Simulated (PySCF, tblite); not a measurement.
# CH₄O₃S: protonation

Wanted: protonation for CH₄O₃S (`CS(=O)(=O)O`).

Programs: tblite 0.8.0 and PySCF 2.14.0, with routines of our own; each step states its level. All values are computed. Atoms count from 0.

## 1. The starting structure

9 atoms, charge 0, multiplicity 1; geometry from: start built from the parent or by distance geometry.

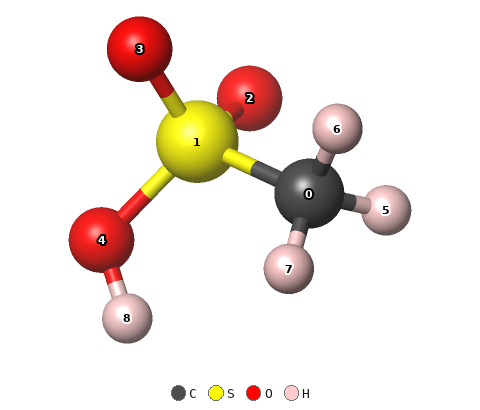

The starting geometry (carbon dark grey, sulfur yellow, oxygen red, hydrogen pink).

## 2. Optimising the geometry with GFN2-xTB

Job settings and geometry (Å):

```
{"job": {"kind": "relax", "xc": "GFN2-xTB", "basis": "xTB"}, "charge": 0, "multiplicity": 1}
C     -1.004800    -0.243700     0.071500
S      0.562900     0.568200     0.021600
O      0.806700     1.085500     1.422800
O      0.489100     1.692000    -0.992700
O      1.794900    -0.459100    -0.453100
H     -1.318900    -0.505200     1.113200
H     -1.829500     0.445000    -0.305000
H     -1.043500    -1.141100    -0.525200
H      1.570300    -1.429600    -0.403500
```

Command:

```bash
$ OMP_NUM_THREADS=1 python redox_run.py task.json out
```

The driver reads the jobs from task.json and runs them one after another.

Standard output:

```text
step      E/eV     max force
  0    -532.82744    5.841
  1    -533.39137    1.485
  2    -533.44436    1.085
  3    -533.51101    0.818
  4    -533.53743    0.872
  5    -533.54905    0.402
  6    -533.55563    0.348
  7    -533.56602    0.473
  8    -533.58274    0.788
  9    -533.59856    0.786
 10    -533.62172    0.546
 11    -533.64712    0.662
 12    -533.66210    0.513
 13    -533.67324    0.445
 14    -533.68261    0.424
 15    -533.69383    0.364
 16    -533.71271    0.262
 17    -533.71828    0.260
 18    -533.72798    0.340
 19    -533.73615    0.364
 20    -533.74317    0.340
 21    -533.74968    0.223
 22    -533.75468    0.216
 23    -533.76272    0.312
 24    -533.77408    0.440
 25    -533.78423    0.300
 26    -533.78698    0.791
 27    -533.79553    0.252
 28    -533.79912    0.211
 29    -533.80818    0.617
 30    -533.81066    0.133
 31    -533.81245    0.162
 32    -533.81633    0.498
 33    -533.81923    0.202
 34    -533.82241    0.107
 35    -533.82423    0.124
 36    -533.82478    0.073
 37    -533.82533    0.059
 38    -533.82573    0.050
 39    -533.82598    0.053
 40    -533.82630    0.057
 41    -533.82683    0.099
 42    -533.82776    0.085
 43    -533.82888    0.167
 44    -533.82997    0.084
 45    -533.83040    0.231
 46    -533.83106    0.086
 47    -533.83159    0.053
 48    -533.83325    0.035
 49    -533.83393    0.180
 50    -533.83434    0.064
 51    -533.83467    0.057
 52    -533.83510    0.151
 53    -533.83546    0.122
 54    -533.83604    0.102
 55    -533.83633    0.037
 56    -533.83649    0.117
 57    -533.83682    0.044
 58    -533.83753    0.043
 59    -533.83738    0.308
 60    -533.83852    0.128
 61    -533.83888    0.034
 62    -533.83896    0.123
 63    -533.83910    0.033
 64    -533.83918    0.023
 65    -533.83951    0.042
 66    -533.83963    0.017
 67    -533.83970    0.019
 68    -533.83973    0.045
 69    -533.83977    0.023
 70    -533.83982    0.020
 71    -533.83991    0.024
 72    -533.84001    0.016
 73    -533.84005    0.016
 74    -533.84010    0.025
 75    -533.84012    0.023
 76    -533.84014    0.027
 77    -533.84017    0.020
 78    -533.84020    0.015
 79    -533.84022    0.013
 80    -533.84024    0.015
 81    -533.84026    0.022
 82    -533.84027    0.028
 83    -533.84030    0.040
 84    -533.84038    0.053
 85    -533.84060    0.062
 86    -533.84111    0.072
 87    -533.83868    0.575
 88    -533.83869    0.337
 89    -533.83952    0.066
 90    -533.84101    0.145
 91    -533.82071    0.897
 92    -533.84154    0.115
 93    -533.84191    0.099
 94    -533.80362    1.494
 95    -533.84223    0.082
 96    -533.84249    0.063
 97    -533.83585    0.670
 98    -533.84287    0.027
 99    -533.84311    0.024
100    -533.84308    0.250
101    -533.84344    0.078
102    -533.84352    0.096
103    -533.84378    0.204
104    -533.84403    0.150
105    -533.84487    0.054
106    -533.84534    0.190
107    -533.84575    0.070
108    -533.84616    0.106
109    -533.84641    0.050
110    -533.84659    0.073
111    -533.84676    0.038
112    -533.84695    0.024
113    -533.84708    0.037
114    -533.84717    0.029
115    -533.84719    0.062
116    -533.84725    0.023
117    -533.84728    0.013
118    -533.84731    0.011
119    -533.84732    0.009
```

The steps of the relaxation: (not every step is listed) (the energy doesn't fall at every step)

```
step  energy from step 0 (eV)  largest force (eV/Å)
   0                   0.0000                5.8411
   1                  -0.5639                1.4850
   2                  -0.6169                1.0852
   3                  -0.6836                0.8177
   4                  -0.7100                0.8717
   5                  -0.7216                0.4017
   6                  -0.7282                0.3484
   7                  -0.7386                0.4732
   8                  -0.7553                0.7884
  18                  -0.9005                0.3400
  28                  -0.9717                0.2113
  38                  -0.9983                0.0500
  48                  -1.0058                0.0352
  58                  -1.0101                0.0435
  68                  -1.0123                0.0450
  78                  -1.0128                0.0153
  88                  -1.0113                0.3366
  98                  -1.0154                0.0266
 108                  -1.0187                0.1064
 114                  -1.0197                0.0285
 115                  -1.0197                0.0624
 116                  -1.0198                0.0234
 117                  -1.0198                0.0126
 118                  -1.0199                0.0108
 119                  -1.0199                0.0089
```

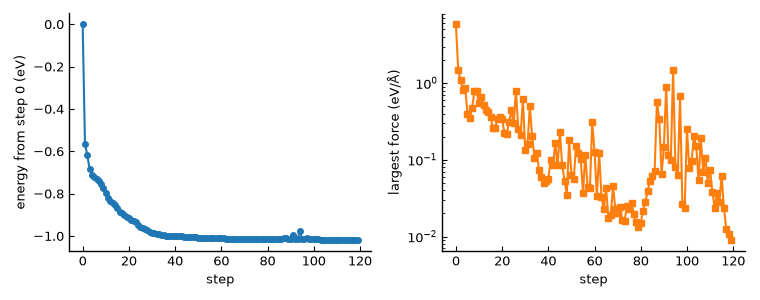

Energy and force, step by step.

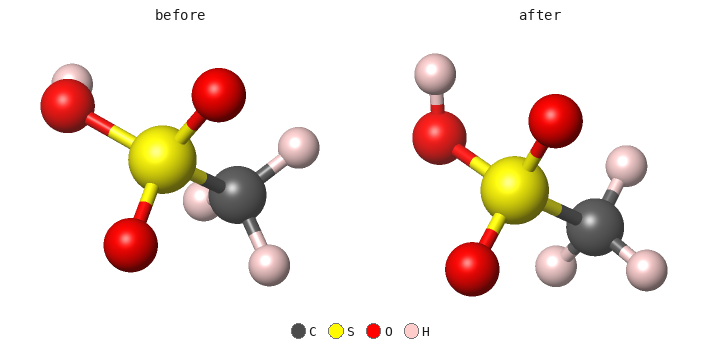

The geometry before (left) and after (right).

Distances of close pairs at the start and the end, largest changes first:

```
 bond  before (Å)  after (Å)  change (Å)
S1–O3       1.516      1.423      -0.092
S1–O2       1.513      1.431      -0.082
C0–H6       1.139      1.081      -0.057
S1–O4       1.673      1.616      -0.057
O4–H8       0.997      0.958      -0.040
C0–H5       1.119      1.080      -0.039
C0–S1       1.766      1.792      +0.026
C0–H7       1.078      1.080      +0.002
```

The final coordinates are the input of the step that follows.

## 3. Infrared spectrum with GFN2-xTB

Job settings and geometry (Å):

```
{"job": {"kind": "ir", "xc": "GFN2-xTB", "basis": "xTB"}, "charge": 0, "multiplicity": 1}
C     -1.122196    -0.219706     0.027133
S      0.500463     0.534488    -0.066721
O      0.934781     0.960383     1.228615
O      0.537036     1.457324    -1.149688
O      1.386258    -0.762840    -0.446104
H     -1.121832    -0.910330     0.857884
H     -1.845133     0.569602     0.178556
H     -1.290580    -0.723409    -0.913686
H      2.048325    -0.893526     0.233654
```

Standard output:

```text
mode    cm-1     km/mol
  1     114.2      1.53
  2     159.8    104.41
  3     272.1     11.78
  4     280.3      0.74
  5     383.7     25.33
  6     436.1     93.84
  7     478.1    154.61
  8     688.7     80.77
  9     752.3    325.46
 10     819.9     23.28
 11     849.7     27.45
 12     885.1    233.26
 13    1137.2    345.34
 14    1258.0     69.25
 15    1299.5    559.75
 16    1413.6     11.37
 17    1420.0     13.28
 18    3078.9      0.39
 19    3098.9      0.44
 20    3105.5      0.84
 21    3610.6     64.40
ZPE 152.776  H(298)-E 171.996  G(298)-E 75.047 kJ/mol  S 325.17 J/(mol K)
```

Which atoms move in the most intense modes:

| cm⁻¹ | km/mol | atoms |
| --- | --- | --- |
| 160 | 104.4 | H8 77 %, O4 14 % |
| 436 | 93.8 | O2 28 %, O3 26 %, O4 20 %, S1 16 % |
| 478 | 154.6 | O2 28 %, O3 27 %, C0 18 %, S1 16 % |
| 689 | 80.8 | O4 31 %, C0 24 %, S1 18 % |
| 752 | 325.5 | S1 39 %, O4 26 %, C0 20 % |
| 885 | 233.3 | H8 55 %, O4 15 % |
| 1137 | 345.3 | O2 39 %, O3 31 %, S1 26 % |
| 1300 | 559.8 | S1 45 %, O3 32 %, O2 22 % |

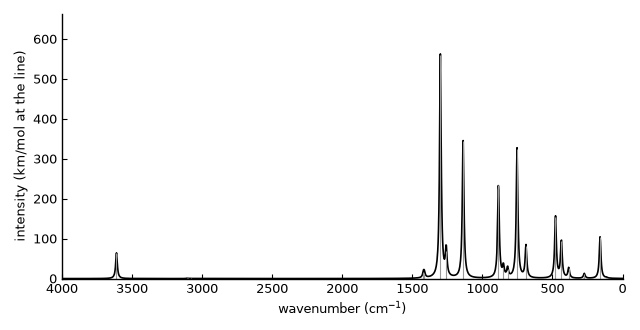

The infrared spectrum from these modes, unscaled. Lines are broadened to a width of 14 cm⁻¹ (Lorentzian).

## 4. Geometry optimisation at PBE0-D3(BJ)/def2-SVP

Settings changed since step 3:

```diff
@@ -1,2 +1,2 @@
-{"job": {"kind": "ir", "xc": "GFN2-xTB", "basis": "xTB"}, "charge": 0, "multiplicity": 1}
+{"job": {"xc": "PBE0", "basis": "def2-SVP", "d3": "d3bj", "grid": 1, "kind": "geom"}, "charge": 0, "multiplicity": 1}
 C     -1.122196    -0.219706     0.027133
```

Standard output:

```text
step   0  E = -663.56325617  max force = 0.029942
step   1  E = -663.56587042  max force = 0.004554
step   2  E = -663.56595866  max force = 0.000746
step   3  E = -663.56596622  max force = 0.000546
step   4  E = -663.56597048  max force = 0.000576
step   5  E = -663.56597437  max force = 0.000218
optimisation converged
```

Run time: 25 s. Hardware: 1 thread of Arm Neoverse N1, shared host.

Relaxation path:

| step | energy from step 0 (eV) | largest force component (eV/Å) |
| --- | --- | --- |
| 0 | 0.0000 | 1.5397 |
| 1 | -0.0711 | 0.2342 |
| 2 | -0.0735 | 0.0384 |
| 3 | -0.0737 | 0.0281 |
| 4 | -0.0739 | 0.0296 |
| 5 | -0.0740 | 0.0112 |

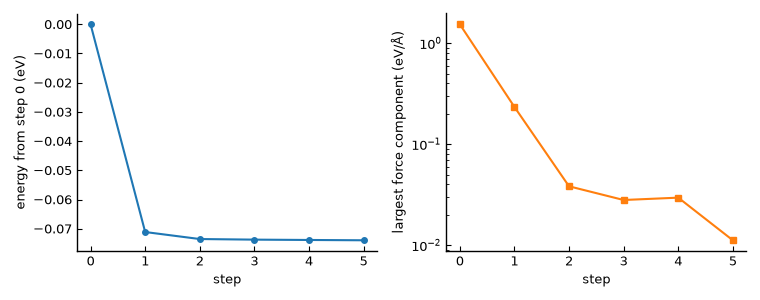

Energy and largest force along the relaxation.

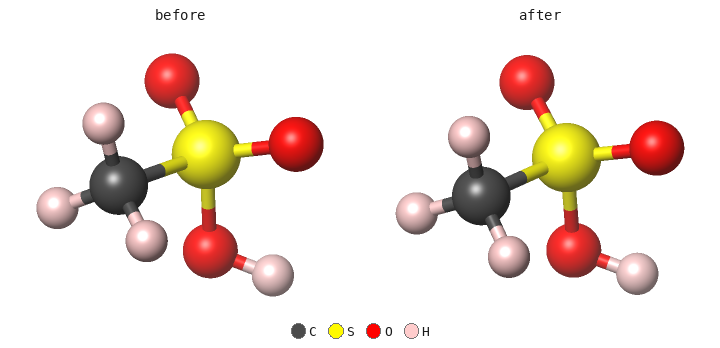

The geometry before (left) and after (right).

Distances of close pairs at the start and the end, largest changes first:

```csv
bond,before (Å),after (Å),change (Å)
S1–O2,1.431,1.452,+0.021
C0–S1,1.792,1.771,-0.020
S1–O3,1.423,1.443,+0.020
C0–H6,1.081,1.098,+0.017
C0–H7,1.080,1.097,+0.016
C0–H5,1.080,1.096,+0.016
O4–H8,0.958,0.970,+0.012
S1–O4,1.616,1.628,+0.011
```

The final coordinates are the input of the step that follows.

```csv
at the end point,value
point group (found at 0.08 Å tolerance),C1
"rotational constants (GHz, main isotopes)","4.761, 4.506, 4.398"
dipole moment (D),3.59
```

## 5. Single point (CH₄O₃S): PBE0-D3(BJ)/def2-TZVP

Geometry: PBE0-D3(BJ)/def2-SVP.

Job settings and geometry (Å):

```
{"job": {"kind": "sp", "xc": "PBE0", "basis": "def2-TZVP", "d3": "d3bj", "grid": 2}, "charge": 0, "multiplicity": 1}
C     -1.085212    -0.281478     0.033979
S      0.467051     0.565831    -0.069083
O      0.880512     0.983045     1.259204
O      0.415909     1.491069    -1.175706
O      1.440293    -0.667455    -0.494124
H     -1.021012    -1.044650     0.818397
H     -1.836885     0.476467     0.289621
H     -1.304111    -0.725434    -0.944439
H      2.071699    -0.782800     0.232670
```

Standard output:

```text
coarse grid: 8448 points
cycle   1  E = -663.8396988150  dE =  1.296e+00  |g| = 1.191e+00  |ddm| = 2.587e+00
cycle   2  E = -663.2740765916  dE =  5.656e-01  |g| = 2.170e+00  |ddm| = 1.874e+00
cycle   3  E = -664.0750920295  dE = -8.010e-01  |g| = 2.269e-01  |ddm| = 1.300e+00
cycle   4  E = -664.0836343494  dE = -8.542e-03  |g| = 9.532e-02  |ddm| = 1.911e-01
cycle   5  E = -664.0850255868  dE = -1.391e-03  |g| = 2.886e-02  |ddm| = 6.164e-02
cycle   6  E = -664.0851989690  dE = -1.734e-04  |g| = 4.842e-03  |ddm| = 2.216e-02
cycle   7  E = -664.0852017467  dE = -2.778e-06  |g| = 3.153e-03  |ddm| = 4.376e-03
final grid: 78072 points
cycle   8  E = -664.0851473594  dE = -2.901e-05  |g| = 1.128e-02  |ddm| = 2.748e-02
cycle   9  E = -664.0851117213  dE =  3.564e-05  |g| = 1.764e-02  |ddm| = 1.662e-02
cycle  10  E = -664.0851685741  dE = -5.685e-05  |g| = 2.934e-03  |ddm| = 1.110e-02
cycle  11  E = -664.0851700433  dE = -1.469e-06  |g| = 5.134e-04  |ddm| = 1.964e-03
cycle  12  E = -664.0851700889  dE = -4.558e-08  |g| = 2.063e-04  |ddm| = 3.932e-04
cycle  13  E = -664.0851700961  dE = -7.243e-09  |g| = 5.362e-05  |ddm| = 1.385e-04
converged SCF energy = -664.0851700961
```

Run time: 9.7 s. Hardware: 1 thread of Arm Neoverse N1, shared host; peak memory 0.61 GiB.

## 6. Optimising the geometry with GFN2-xTB

This step treats CH5O3S+, `C[S@](=O)(O)=[OH+]`.

Job settings and geometry (Å):

```
{"job": {"kind": "relax", "xc": "GFN2-xTB", "basis": "xTB"}, "charge": 1, "multiplicity": 1}
C     -1.069000    -0.287600     0.028700
S      0.456300     0.574500    -0.092100
O      0.898000     0.975400     1.262400
O      0.413400     1.505700    -1.196300
O      1.437100    -0.671300    -0.482800
H     -1.032000    -1.046400     0.809600
H     -1.836500     0.482300     0.278600
H     -1.292700    -0.716400    -0.939400
H      2.080700    -0.789600     0.231400
H      0.471800     0.660900     2.112200
```

Standard output:

```text
step      E/eV     max force
  0    -534.65413    5.588
  1    -534.92602    4.076
  2    -535.01819    1.346
  3    -535.04767    0.704
  4    -535.07357    0.456
  5    -535.09621    0.543
  6    -535.10726    0.330
  7    -535.11551    0.303
  8    -535.12289    0.326
  9    -535.12756    0.209
 10    -535.13085    0.173
 11    -535.13463    0.268
 12    -535.13941    0.349
 13    -535.14530    0.282
 14    -535.15391    0.354
 15    -535.16673    1.027
 16    -535.19083    0.793
 17    -535.15805    2.414
 18    -535.23839    1.242
 19    -535.27101    0.381
 20    -535.28206    0.718
 21    -535.29715    0.647
 22    -535.32173    0.387
 23    -535.32950    0.635
 24    -535.33992    0.249
 25    -535.34941    0.322
 26    -535.35977    0.290
 27    -535.36156    0.142
 28    -535.36281    0.165
 29    -535.36374    0.198
 30    -535.36548    0.199
 31    -535.36734    0.208
 32    -535.36838    0.143
 33    -535.36942    0.086
 34    -535.37037    0.074
 35    -535.37109    0.086
 36    -535.37156    0.078
 37    -535.37197    0.070
 38    -535.37228    0.064
 39    -535.37248    0.047
 40    -535.37264    0.057
 41    -535.37290    0.082
 42    -535.37316    0.080
 43    -535.37343    0.052
 44    -535.37362    0.042
 45    -535.37377    0.040
 46    -535.37391    0.035
 47    -535.37408    0.047
 48    -535.37424    0.054
 49    -535.37434    0.038
 50    -535.37441    0.033
 51    -535.37442    0.011
 52    -535.37443    0.010
```

Step by step: (not every step is listed)

```
step  energy from step 0 (eV)  largest force (eV/Å)
   0                   0.0000                5.5878
   1                  -0.2719                4.0758
   2                  -0.3641                1.3455
   3                  -0.3935                0.7039
   4                  -0.4194                0.4561
   5                  -0.4421                0.5432
   6                  -0.4531                0.3297
   7                  -0.4614                0.3026
   8                  -0.4688                0.3258
  11                  -0.4805                0.2680
  14                  -0.4998                0.3545
  17                  -0.5039                2.4143
  20                  -0.6279                0.7181
  23                  -0.6754                0.6353
  26                  -0.7056                0.2902
  29                  -0.7096                0.1984
  32                  -0.7142                0.1427
  35                  -0.7170                0.0862
  38                  -0.7182                0.0644
  41                  -0.7188                0.0822
  44                  -0.7195                0.0418
  47                  -0.7200                0.0472
  48                  -0.7201                0.0536
  49                  -0.7202                0.0381
  50                  -0.7203                0.0330
  51                  -0.7203                0.0114
  52                  -0.7203                0.0095
```

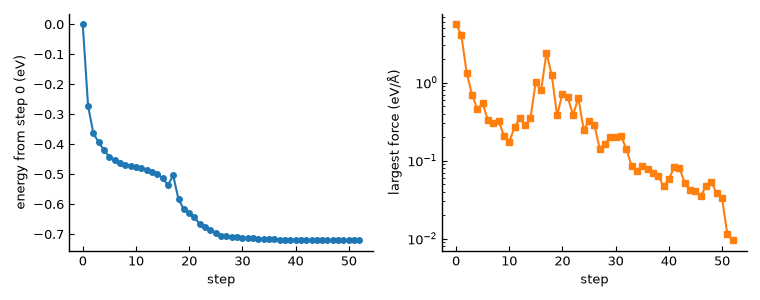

Energy and force, step by step.

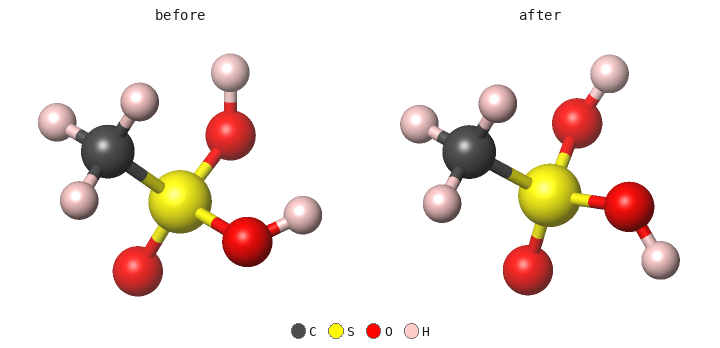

Before and after, at one scale.

Distances of close pairs at the start and the end, largest changes first:

| bond | before (Å) | after (Å) | change (Å) |
| --- | --- | --- | --- |
| S1–O4 | 1.633 | 1.563 | -0.070 |
| S1–O2 | 1.480 | 1.544 | +0.064 |
| S1–O3 | 1.445 | 1.399 | -0.046 |
| O2–H9 | 1.001 | 0.965 | -0.037 |
| C0–H6 | 1.115 | 1.085 | -0.030 |
| C0–S1 | 1.756 | 1.769 | +0.013 |
| C0–H5 | 1.089 | 1.084 | -0.006 |
| O4–H8 | 0.969 | 0.966 | -0.003 |

The end geometry stands in the next job.

## 7. Infrared spectrum with GFN2-xTB

Job settings and geometry (Å):

```
{"job": {"kind": "ir", "xc": "GFN2-xTB", "basis": "xTB"}, "charge": 1, "multiplicity": 1}
C     -1.150035    -0.295218    -0.016039
S      0.441399     0.476963    -0.000421
O      0.574298     1.211810     1.351515
O      0.716233     1.339066    -1.067665
O      1.447328    -0.714491     0.110117
H     -1.160422    -1.091937     0.718604
H     -1.899534     0.455166     0.215186
H     -1.331485    -0.694204    -1.008644
H      2.214441    -0.737657    -0.475933
H      0.674970     0.737979     2.185635
```

Standard output:

```text
mode    cm-1     km/mol
  1     120.6      0.99
  2     178.6     60.68
  3     263.0      8.17
  4     282.5     26.93
  5     309.4    189.78
  6     361.0     49.51
  7     393.6     81.66
  8     430.7    155.34
  9     687.2      4.62
 10     773.5    113.73
 11     802.3    237.14
 12     842.0     93.30
 13     847.4    212.52
 14     888.1    414.07
 15     890.7    234.32
 16    1279.2     55.66
 17    1333.2    439.93
 18    1372.6     34.58
 19    1384.8     44.80
 20    3049.8     21.70
 21    3057.4     22.70
 22    3069.7     14.61
 23    3471.9    228.56
 24    3480.8    105.97
ZPE 176.868  H(298)-E 197.605  G(298)-E 98.226 kJ/mol  S 333.32 J/(mol K)
```

Which atoms move in the most intense modes:

```csv
cm⁻¹,km/mol,atoms
309,189.8,"H9 45 %, H8 42 %"
431,155.3,"O3 27 %, O2 19 %, S1 19 %, C0 16 %"
802,237.1,"O4 34 %, H8 17 %, H6 15 %, H5 13 %"
847,212.5,"S1 35 %, H8 26 %, O4 18 %"
888,414.1,"H6 24 %, S1 17 %, H5 14 %, C0 11 %"
891,234.3,"H7 23 %, S1 21 %, O2 15 %, H5 14 %"
1333,439.9,"O3 58 %, S1 37 %"
3472,228.6,"H8 81 %, H9 13 %"
```

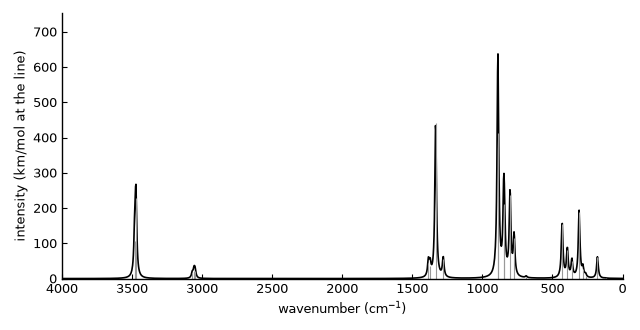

The infrared spectrum from these modes, unscaled. Lines are broadened to a width of 14 cm⁻¹ (Lorentzian).

## 8. Geometry optimisation at PBE0-D3(BJ)/def2-SVP

This step treats CH₅O₃S+, `C[S@](=O)(O)=[OH+]`.

Settings changed since step 7:

```diff
@@ -1,2 +1,2 @@
-{"job": {"kind": "ir", "xc": "GFN2-xTB", "basis": "xTB"}, "charge": 1, "multiplicity": 1}
+{"job": {"xc": "PBE0", "basis": "def2-SVP", "d3": "d3bj", "grid": 1, "kind": "geom"}, "charge": 1, "multiplicity": 1}
 C     -1.150035    -0.295218    -0.016039
```

Standard output:

```text
step   0  E = -663.86712244  max force = 0.029426
step   1  E = -663.87133440  max force = 0.009319
step   2  E = -663.87184803  max force = 0.003572
step   3  E = -663.87202495  max force = 0.000808
step   4  E = -663.87203981  max force = 0.000610
step   5  E = -663.87204583  max force = 0.000359
optimisation converged
```

It took 29 s on 1 thread of Arm Neoverse N1, shared host; peak memory 0.45 GiB.

The steps of the relaxation:

| step | energy from step 0 (eV) | largest force component (eV/Å) |
| --- | --- | --- |
| 0 | 0.0000 | 1.5131 |
| 1 | -0.1146 | 0.4792 |
| 2 | -0.1286 | 0.1837 |
| 3 | -0.1334 | 0.0415 |
| 4 | -0.1338 | 0.0314 |
| 5 | -0.1340 | 0.0185 |

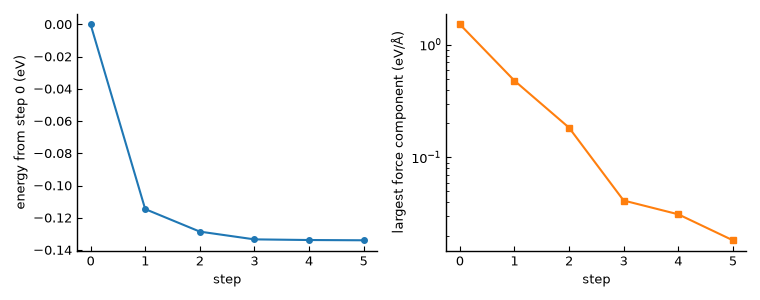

Energy and largest force along the relaxation.

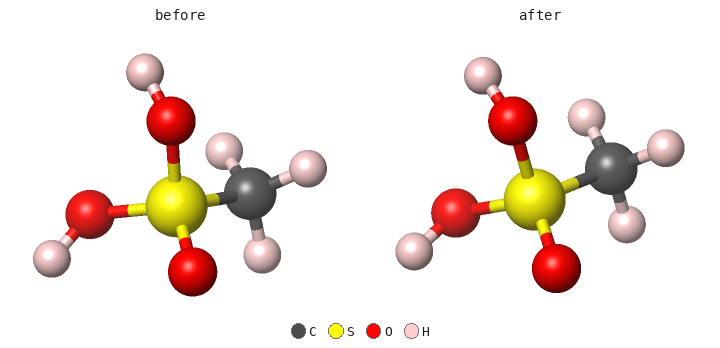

Before and after, at one scale.

Distances of close pairs at the start and the end, largest changes first:

```
 bond  before (Å)  after (Å)  change (Å)
S1–O3       1.399      1.423      +0.024
S1–O2       1.544      1.568      +0.024
C0–S1       1.769      1.748      -0.021
C0–H7       1.085      1.100      +0.015
C0–H5       1.084      1.099      +0.015
O4–H8       0.966      0.981      +0.015
C0–H6       1.085      1.100      +0.015
O2–H9       0.965      0.977      +0.013
```

The next job starts from the end point, and lists it.

| at the end point | value |
| --- | --- |
| point group (found at 0.08 Å tolerance) | C1 |
| rotational constants (GHz, main isotopes) | 4.601, 4.323, 4.260 |

(Part 1 of 4 ends here.)
